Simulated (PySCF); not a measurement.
**C5H11NO: geometry relaxation**

- system: C5H11NO
- method: PBE0-D3(BJ)/def2-SVP geometry optimisation from a GFN2-xTB Hessian, gas phase (PySCF 2.14.0)

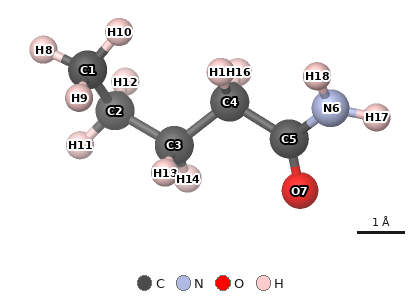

*The input geometry (ball-and-stick view, seen at a tilt; atoms are numbered from 1 in the order of the input).*

Bond lengths as drawn: C–C 1.52 to 1.53 Å, C–H 1.09 Å, C–N 1.36 Å, C–O 1.21 Å and H–N 1.00 to 1.01 Å.

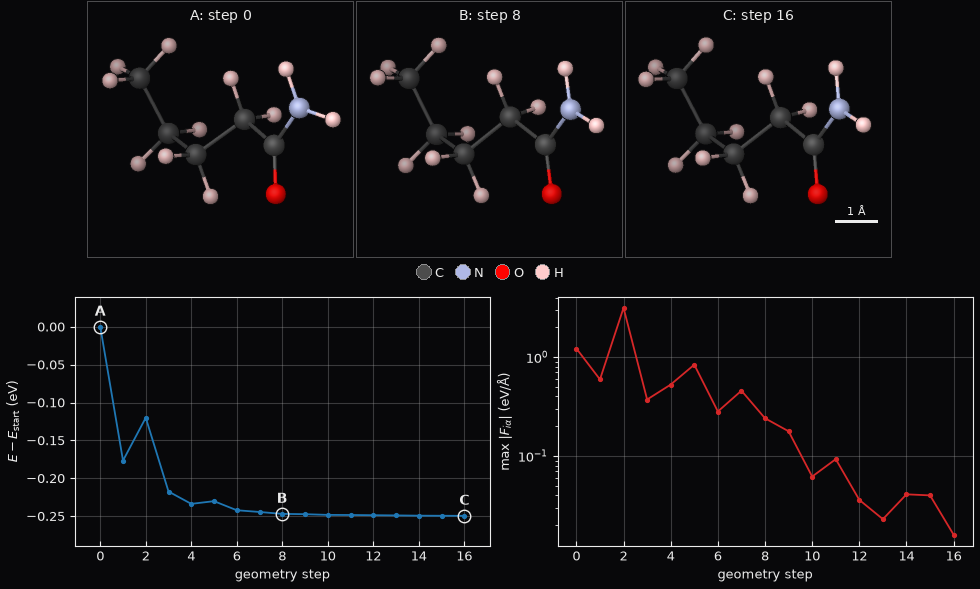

*Frames of the relaxation (ball-and-stick view, seen at a tilt) above the curves, on which the letters mark them (steps are counted from 0).*

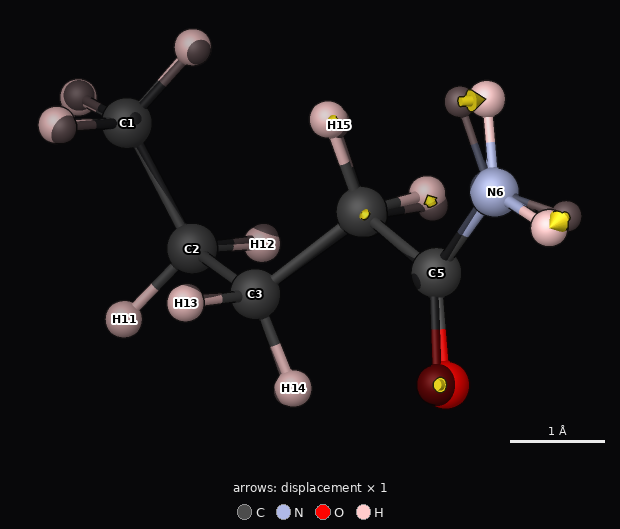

*Start (faint) and end (solid) with the displacements as yellow arrows, at true length (ball-and-stick view, seen at a tilt). The two geometries are laid on each other by the best rigid fit.*

The energy falls by 0.250 eV in 16 geometry steps. Largest force component: 1.2 eV/Å at the start, 0.016 eV/Å at the end. The largest move after the best rigid fit is that of H18, 0.33 Å. By element the largest moves are H 0.33 Å, O 0.16 Å, C 0.08 Å, N 0.06 Å. Among the contacts that change: C1–H10 1.087 → 1.102 Å, C2–H12 1.093 → 1.105 Å, C5–O7 1.208 → 1.214 Å, N6–H18 1.004 → 1.009 Å. (Atoms are counted from 1 in the order of the input.)

The input that produced these results follows, with the program's output.

### Input
```
{"job": {"kind": "geom", "xc": "PBE0", "basis": "def2-SVP", "d3": "d3bj", "grid": 1, "maxiter": 40}, "charge": 0, "multiplicity": 1}
C     -2.311041     0.828502    -0.103012
C     -1.758914    -0.571397     0.142273
C     -0.336779    -0.568064     0.699457
C      0.698447    -0.049972    -0.295124
C      2.110719    -0.203419     0.244603
N      2.978930     0.721865    -0.238367
O      2.457022    -1.056007     1.027586
H     -3.352457     0.774714    -0.412501
H     -2.254824     1.422413     0.806562
H     -1.754542     1.340458    -0.884234
H     -2.406914    -1.083843     0.856385
H     -1.782834    -1.140200    -0.790522
H     -0.296060     0.042490     1.602926
H     -0.057064    -1.583881     0.984611
H      0.530169     1.006623    -0.512906
H      0.627070    -0.604957    -1.234546
H      3.953696     0.482502    -0.309452
H      2.683384     1.632355    -0.539952
```

The first line tells a small driver script what to run in PySCF; the rest is the geometry in Å.

Launch command:
```bash
OMP_NUM_THREADS=1 python <driver script> task.json out
```

### The program's output
```
step      E/eV     max force
  0     -8885.67353   1.2401
  1     -8885.85017   0.6261
  2     -8885.79359   3.3174
  3     -8885.89100   0.5551
  4     -8885.90730   0.7942
  5     -8885.90373   1.1041
  6     -8885.91571   0.4083
  7     -8885.91800   0.5901
  8     -8885.92053   0.2759
  9     -8885.92091   0.2045
 10     -8885.92186   0.0869
 11     -8885.92198   0.0970
 12     -8885.92226   0.0514
 13     -8885.92253   0.0350
 14     -8885.92288   0.0530
 15     -8885.92301   0.0484
 16     -8885.92309   0.0193
```

### Trajectory as extended XYZ (Å, eV, eV/Å), 12 of the 17 frames kept, from step=0 to step=16
```
18
Properties=species:S:1:pos:R:3:forces:R:3 step=0 energy=-8885.67353
C    -2.3110    0.8285   -0.1030    0.1110  -0.6880   0.0270
C    -1.7589   -0.5714    0.1423    0.3250   0.6120   0.2770
C    -0.3368   -0.5681    0.6995   -0.2260  -0.0350  -0.7980
C     0.6984   -0.0500   -0.2951   -0.0930  -0.1830   1.2230
C     2.1107   -0.2034    0.2446   -0.2480   0.3500   0.1050
N     2.9789    0.7219   -0.2384    0.3510   0.0800  -0.4160
O     2.4570   -1.0560    1.0276   -0.0460  -0.6510  -0.1700
H    -3.3525    0.7747   -0.4125   -0.4280   0.0940  -0.1460
H    -2.2548    1.4224    0.8066   -0.0050   0.3240   0.3670
H    -1.7545    1.3405   -0.8842    0.1980   0.3030  -0.3260
H    -2.4069   -1.0838    0.8564   -0.2320  -0.2450   0.1570
H    -1.7828   -1.1402   -0.7905   -0.0530  -0.2840  -0.2680
H    -0.2961    0.0425    1.6029    0.0180   0.1550   0.3900
H    -0.0571   -1.5839    0.9846    0.1860  -0.2420   0.1460
H     0.5302    1.0066   -0.5129   -0.1130   0.2960  -0.2570
H     0.6271   -0.6050   -1.2345    0.0790  -0.1090  -0.3390
H     3.9537    0.4825   -0.3095    0.3080   0.1540   0.4760
H     2.6834    1.6324   -0.5400   -0.1310   0.0690  -0.4460
18
Properties=species:S:1:pos:R:3:forces:R:3 step=1 energy=-8885.85017
C    -2.3309    0.8067   -0.1146    0.0550  -0.3620   0.0340
C    -1.7598   -0.5779    0.1600    0.1750   0.3370   0.1130
C    -0.3347   -0.5457    0.7022   -0.1250  -0.0470  -0.3850
C     0.6904    0.0066   -0.2796   -0.0150  -0.1200   0.5950
C     2.1106   -0.2094    0.2177   -0.0040  -0.1550   0.2110
N     3.0078    0.7064   -0.2216    0.3550   0.3520  -0.3770
O     2.4393   -1.1392    0.9282   -0.1450  -0.0760  -0.2830
H    -3.3775    0.7464   -0.4244   -0.2440   0.0430  -0.0840
H    -2.2797    1.4270    0.7859   -0.0150   0.1870   0.1790
H    -1.7785    1.3171   -0.9085    0.0980   0.1700  -0.1820
H    -2.3977   -1.0897    0.8916   -0.1130  -0.1260   0.0780
H    -1.7902   -1.1786   -0.7600   -0.0160  -0.1400  -0.1160
H    -0.3068    0.0547    1.6207    0.0200   0.0620   0.2060
H    -0.0181   -1.5578    0.9809    0.0980  -0.1020   0.0680
H     0.5295    1.0755   -0.4693   -0.0590   0.1420  -0.1170
H     0.6022   -0.5113   -1.2476    0.0370  -0.0240  -0.1160
H     3.9966    0.4786   -0.1658   -0.1970   0.1990   0.2580
H     2.7252    1.5809   -0.6518    0.0950  -0.3400  -0.0810
18
Properties=species:S:1:pos:R:3:forces:R:3 step=3 energy=-8885.89100
C    -2.3308    0.8078   -0.1241    0.0090  -0.0360   0.0000
C    -1.7588   -0.5722    0.1631    0.0230   0.0330   0.0260
C    -0.3388   -0.5517    0.7149    0.0140   0.0110  -0.0430
C     0.6915    0.0125   -0.2497    0.0310  -0.0240   0.1330
C     2.1215   -0.2123    0.2143    0.0850  -0.2380   0.2120
N     3.0159    0.7170   -0.2168   -0.3730   0.3020  -0.2790
O     2.4555   -1.1739    0.8820   -0.1220   0.1720  -0.2750
H    -3.3849    0.7527   -0.4301   -0.0500   0.0020  -0.0210
H    -2.2755    1.4483    0.7699   -0.0170   0.0360   0.0240
H    -1.7835    1.3183   -0.9306    0.0110   0.0350  -0.0290
H    -2.4079   -1.0891    0.8878   -0.0200  -0.0240   0.0180
H    -1.7852   -1.1839   -0.7558   -0.0040  -0.0210  -0.0100
H    -0.3164    0.0341    1.6500    0.0120  -0.0070   0.0310
H    -0.0180   -1.5679    0.9866    0.0210  -0.0260   0.0100
H     0.5186    1.0807   -0.4533   -0.0050   0.0450  -0.0120
H     0.6084   -0.5035   -1.2242   -0.0040   0.0160  -0.0150
H     3.9980    0.5088   -0.1496    0.2500   0.0460   0.2090
H     2.7184    1.5645   -0.6906    0.1390  -0.3230   0.0190
18
Properties=species:S:1:pos:R:3:forces:R:3 step=4 energy=-8885.90730
C    -2.3466    0.7945   -0.1338    0.0000  -0.0460   0.0320
C    -1.7545   -0.5744    0.1744    0.0050   0.0510  -0.0020
C    -0.3326   -0.5364    0.7222   -0.0130  -0.0100  -0.0370
C     0.6892    0.0507   -0.2391    0.0440  -0.0530   0.0150
C     2.1217   -0.2223    0.2008    0.0600  -0.0950   0.1440
N     3.0341    0.6985   -0.2133   -0.4590   0.4920  -0.4220
O     2.4363   -1.2015    0.8498   -0.0900   0.1330  -0.1920
H    -3.3930    0.7163   -0.4654   -0.0070  -0.0010   0.0000
H    -2.3270    1.4440    0.7568   -0.0080   0.0040  -0.0020
H    -1.7911    1.3117   -0.9307    0.0120   0.0220  -0.0250
H    -2.3972   -1.0909    0.9059   -0.0120  -0.0110   0.0100
H    -1.7760   -1.1991   -0.7367    0.0040  -0.0030   0.0010
H    -0.3138    0.0371    1.6656    0.0110  -0.0060   0.0090
H     0.0034   -1.5529    0.9803    0.0010   0.0210  -0.0010
H     0.5313    1.1315   -0.3978    0.0290  -0.0430   0.0130
H     0.5793   -0.4254   -1.2346    0.0090   0.0450   0.0770
H     4.0142    0.4861   -0.1128    0.1650   0.0290   0.1210
H     2.7502    1.5228   -0.7478    0.2500  -0.5280   0.2590
18
Properties=species:S:1:pos:R:3:forces:R:3 step=6 energy=-8885.91571
C    -2.3496    0.7937   -0.1351    0.0100  -0.0300   0.0150
C    -1.7538   -0.5723    0.1779    0.0050   0.0320  -0.0010
C    -0.3313   -0.5317    0.7245   -0.0170  -0.0130  -0.0240
C     0.6893    0.0500   -0.2404    0.0360  -0.0230   0.0100
C     2.1220   -0.2283    0.1899    0.1040  -0.1800   0.1430
N     3.0333    0.6966   -0.2176   -0.2740   0.2190  -0.2090
O     2.4379   -1.2198    0.8216   -0.0970   0.2380  -0.1940
H    -3.3957    0.7108   -0.4661   -0.0080  -0.0010  -0.0010
H    -2.3323    1.4469    0.7526   -0.0060   0.0060   0.0050
H    -1.7964    1.3108   -0.9346    0.0060   0.0070  -0.0100
H    -2.3956   -1.0889    0.9106   -0.0040  -0.0010   0.0060
H    -1.7738   -1.2001   -0.7313    0.0030  -0.0010   0.0040
H    -0.3103    0.0446    1.6659    0.0040   0.0060   0.0150
H     0.0049   -1.5468    0.9863    0.0020   0.0040  -0.0040
H     0.5358    1.1306   -0.4003    0.0170  -0.0220   0.0120
H     0.5724   -0.4266   -1.2329    0.0010   0.0200   0.0230
H     4.0146    0.4989   -0.0857    0.0770   0.0230   0.0820
H     2.7565    1.5217   -0.7416    0.1420  -0.2820   0.1280
18
Properties=species:S:1:pos:R:3:forces:R:3 step=7 energy=-8885.91800
C    -2.3506    0.7961   -0.1277    0.0040   0.0430  -0.0420
C    -1.7547   -0.5700    0.1746   -0.0040  -0.0490   0.0110
C    -0.3322   -0.5392    0.7197    0.0240   0.0220   0.0460
C     0.6910    0.0458   -0.2398   -0.0800   0.0720  -0.0580
C     2.1200   -0.2203    0.1929   -0.1100   0.3360  -0.2360
N     3.0337    0.6862   -0.2450    0.2050   0.1580  -0.0710
O     2.4289   -1.1876    0.8457    0.1830  -0.4580   0.3240
H    -3.3978    0.7150   -0.4567    0.0010  -0.0040   0.0000
H    -2.3329    1.4445    0.7629   -0.0010   0.0100   0.0200
H    -1.8003    1.3206   -0.9264   -0.0120  -0.0200   0.0240
H    -2.3975   -1.0930    0.9032    0.0140   0.0130  -0.0060
H    -1.7756   -1.1917   -0.7387   -0.0040   0.0010  -0.0050
H    -0.3064    0.0284    1.6677   -0.0050  -0.0100  -0.0220
H     0.0006   -1.5573    0.9738   -0.0050  -0.0020  -0.0030
H     0.5347    1.1246   -0.4025   -0.0110   0.0130   0.0110
H     0.5804   -0.4293   -1.2311   -0.0180  -0.0160  -0.0500
H     4.0164    0.5139   -0.0460   -0.2630   0.0720  -0.0430
H     2.7702    1.5035   -0.7828    0.0830  -0.1800   0.1000
18
Properties=species:S:1:pos:R:3:forces:R:3 step=9 energy=-8885.92091
C    -2.3519    0.7975   -0.1269   -0.0210   0.0050   0.0010
C    -1.7534   -0.5670    0.1822   -0.0010   0.0050   0.0150
C    -0.3277   -0.5293    0.7195   -0.0170  -0.0160  -0.0060
C     0.6910    0.0356   -0.2565    0.0230   0.0040   0.0370
C     2.1218   -0.2361    0.1751    0.1020  -0.1390   0.0870
N     3.0285    0.6997   -0.2173   -0.0420  -0.0540   0.0110
O     2.4389   -1.2307    0.7989   -0.0410   0.1780  -0.0920
H    -3.3939    0.7111   -0.4730    0.0220   0.0020   0.0080
H    -2.3519    1.4451    0.7656    0.0060  -0.0070  -0.0070
H    -1.7903    1.3232   -0.9152   -0.0050   0.0090  -0.0070
H    -2.3919   -1.0839    0.9179    0.0020  -0.0020   0.0050
H    -1.7785   -1.1942   -0.7267    0.0000  -0.0090  -0.0090
H    -0.2960    0.0547    1.6553   -0.0020   0.0160   0.0260
H     0.0039   -1.5433    0.9887    0.0040  -0.0210  -0.0010
H     0.5416    1.1122   -0.4284   -0.0150   0.0620  -0.0060
H     0.5686   -0.4519   -1.2391   -0.0100  -0.0350  -0.0720
H     4.0083    0.5343   -0.0260   -0.0240  -0.0010   0.0140
H     2.7610    1.5132   -0.7502    0.0190   0.0020  -0.0050
18
Properties=species:S:1:pos:R:3:forces:R:3 step=10 energy=-8885.92186
C    -2.3555    0.7920   -0.1302    0.0100  -0.0030  -0.0110
C    -1.7538   -0.5714    0.1784    0.0020   0.0080   0.0080
C    -0.3298   -0.5307    0.7196   -0.0030  -0.0030  -0.0010
C     0.6895    0.0536   -0.2455    0.0010  -0.0040   0.0070
C     2.1202   -0.2261    0.1858   -0.0120   0.0050  -0.0390
N     3.0373    0.6858   -0.2332   -0.0450   0.0620  -0.0410
O     2.4287   -1.2093    0.8264    0.0120  -0.0240   0.0320
H    -3.4020    0.7045   -0.4593   -0.0040   0.0010  -0.0010
H    -2.3402    1.4441    0.7581   -0.0030   0.0070   0.0120
H    -1.8063    1.3137   -0.9303   -0.0020  -0.0030   0.0030
H    -2.3919   -1.0912    0.9124    0.0010   0.0010   0.0030
H    -1.7754   -1.1980   -0.7312    0.0000  -0.0050  -0.0080
H    -0.3049    0.0423    1.6635   -0.0010  -0.0020   0.0010
H     0.0076   -1.5464    0.9774   -0.0010   0.0040  -0.0020
H     0.5392    1.1345   -0.3990    0.0010   0.0090   0.0020
H     0.5698   -0.4169   -1.2391   -0.0030  -0.0010  -0.0120
H     4.0132    0.5076   -0.0396    0.0290   0.0060   0.0220
H     2.7823    1.5022   -0.7703    0.0180  -0.0590   0.0250
18
Properties=species:S:1:pos:R:3:forces:R:3 step=12 energy=-8885.92226
C    -2.3525    0.7948   -0.1288   -0.0030   0.0040   0.0010
C    -1.7547   -0.5700    0.1805    0.0000  -0.0050  -0.0010
C    -0.3287   -0.5343    0.7163    0.0020   0.0030   0.0020
C     0.6897    0.0464   -0.2519   -0.0080   0.0060  -0.0060
C     2.1201   -0.2287    0.1822   -0.0130   0.0240  -0.0200
N     3.0332    0.6903   -0.2298    0.0280   0.0050  -0.0020
O     2.4307   -1.2097    0.8249    0.0160  -0.0360   0.0330
H    -3.3992    0.7098   -0.4583   -0.0010   0.0010   0.0000
H    -2.3367    1.4474    0.7597    0.0020   0.0010   0.0010
H    -1.8018    1.3145   -0.9289    0.0010   0.0020   0.0000
H    -2.3917   -1.0857    0.9183    0.0000   0.0000  -0.0010
H    -1.7822   -1.1986   -0.7279   -0.0010   0.0010   0.0000
H    -0.2984    0.0387    1.6600    0.0000  -0.0010  -0.0010
H     0.0058   -1.5508    0.9733    0.0010  -0.0040   0.0000
H     0.5390    1.1271   -0.4078   -0.0020   0.0030   0.0000
H     0.5694   -0.4265   -1.2445   -0.0020  -0.0030  -0.0050
H     4.0096    0.5238   -0.0222   -0.0250   0.0070   0.0000
H     2.7761    1.5016   -0.7712    0.0050  -0.0060  -0.0010
18
Properties=species:S:1:pos:R:3:forces:R:3 step=13 energy=-8885.92253
C    -2.3520    0.7972   -0.1247   -0.0020   0.0000  -0.0020
C    -1.7552   -0.5696    0.1781    0.0010   0.0040   0.0050
C    -0.3289   -0.5366    0.7132   -0.0010  -0.0020  -0.0030
C     0.6903    0.0417   -0.2556    0.0010  -0.0010   0.0080
C     2.1201   -0.2260    0.1858   -0.0020  -0.0070  -0.0100
N     3.0326    0.6922   -0.2296   -0.0230   0.0210  -0.0160
O     2.4313   -1.2020    0.8367    0.0030   0.0010   0.0100
H    -3.3995    0.7149   -0.4527    0.0010   0.0010   0.0000
H    -2.3335    1.4461    0.7662    0.0010   0.0010   0.0020
H    -1.8020    1.3192   -0.9238    0.0000   0.0030  -0.0010
H    -2.3921   -1.0875    0.9144   -0.0010  -0.0020   0.0020
H    -1.7843   -1.1945   -0.7326   -0.0010  -0.0030  -0.0050
H    -0.2972    0.0368    1.6565    0.0000   0.0000   0.0020
H     0.0038   -1.5537    0.9710    0.0000   0.0000  -0.0010
H     0.5365    1.1208   -0.4180   -0.0020   0.0090  -0.0010
H     0.5746   -0.4375   -1.2455   -0.0010  -0.0040  -0.0090
H     4.0076    0.5295   -0.0175    0.0190  -0.0010   0.0100
H     2.7758    1.4993   -0.7781    0.0070  -0.0190   0.0080
18
Properties=species:S:1:pos:R:3:forces:R:3 step=15 energy=-8885.92301
C    -2.3487    0.8058   -0.1120   -0.0020  -0.0030   0.0020
C    -1.7575   -0.5680    0.1703   -0.0010   0.0060   0.0020
C    -0.3300   -0.5478    0.7032   -0.0010  -0.0020  -0.0030
C     0.6925    0.0253   -0.2652    0.0080  -0.0080   0.0070
C     2.1205   -0.2173    0.1979    0.0020  -0.0290   0.0130
N     3.0293    0.6953   -0.2377   -0.0220   0.0160  -0.0070
O     2.4338   -1.1688    0.8842   -0.0130   0.0400  -0.0240
H    -3.3976    0.7334   -0.4378    0.0040   0.0000   0.0010
H    -2.3242    1.4419    0.7883    0.0000  -0.0020  -0.0020
H    -1.7986    1.3368   -0.9051    0.0000   0.0020  -0.0020
H    -2.3949   -1.0923    0.9017   -0.0020  -0.0020   0.0010
H    -1.7923   -1.1808   -0.7485    0.0000  -0.0010  -0.0030
H    -0.2930    0.0236    1.6476    0.0000  -0.0010   0.0010
H    -0.0045   -1.5674    0.9599    0.0000   0.0020   0.0000
H     0.5285    1.1004   -0.4460    0.0020  -0.0010   0.0010
H     0.5916   -0.4705   -1.2489    0.0000   0.0030   0.0030
H     4.0018    0.5541   -0.0002    0.0210  -0.0030   0.0030
H     2.7713    1.4867   -0.8080    0.0030  -0.0190   0.0080
18
Properties=species:S:1:pos:R:3:forces:R:3 step=16 energy=-8885.92309
C    -2.3484    0.8070   -0.1097    0.0000   0.0000   0.0010
C    -1.7579   -0.5681    0.1680   -0.0010   0.0000   0.0000
C    -0.3307   -0.5504    0.7019    0.0010   0.0000   0.0000
C     0.6929    0.0243   -0.2641    0.0010  -0.0030  -0.0020
C     2.1204   -0.2142    0.2019    0.0020  -0.0070   0.0060
N     3.0300    0.6930   -0.2438   -0.0120   0.0120  -0.0010
O     2.4332   -1.1575    0.8991   -0.0040   0.0160  -0.0100
H    -3.3970    0.7359   -0.4368    0.0010   0.0000   0.0000
H    -2.3246    1.4395    0.7929    0.0000  -0.0010  -0.0020
H    -1.7976    1.3411   -0.9004   -0.0010  -0.0010   0.0010
H    -2.3960   -1.0948    0.8972    0.0000   0.0000  -0.0010
H    -1.7925   -1.1777   -0.7531    0.0000   0.0010   0.0000
H    -0.2939    0.0184    1.6478    0.0000  -0.0010  -0.0010
H    -0.0063   -1.5709    0.9569   -0.0010   0.0010   0.0000
H     0.5275    1.0992   -0.4451    0.0020  -0.0040   0.0010
H     0.5948   -0.4711   -1.2485    0.0010   0.0040   0.0050
H     4.0020    0.5565   -0.0003    0.0060  -0.0010  -0.0030
H     2.7719    1.4800   -0.8201    0.0050  -0.0160   0.0070
```

### Summary

- outcome: converged
- total energy: −326.551653 hartree
- hardware: 1 CPU thread, shared host
- wall time: 3.2 min
- peak memory: 0.58 GiB

Hardware: one thread of Intel Xeon at 2.6 GHz. The machine was shared with other jobs.
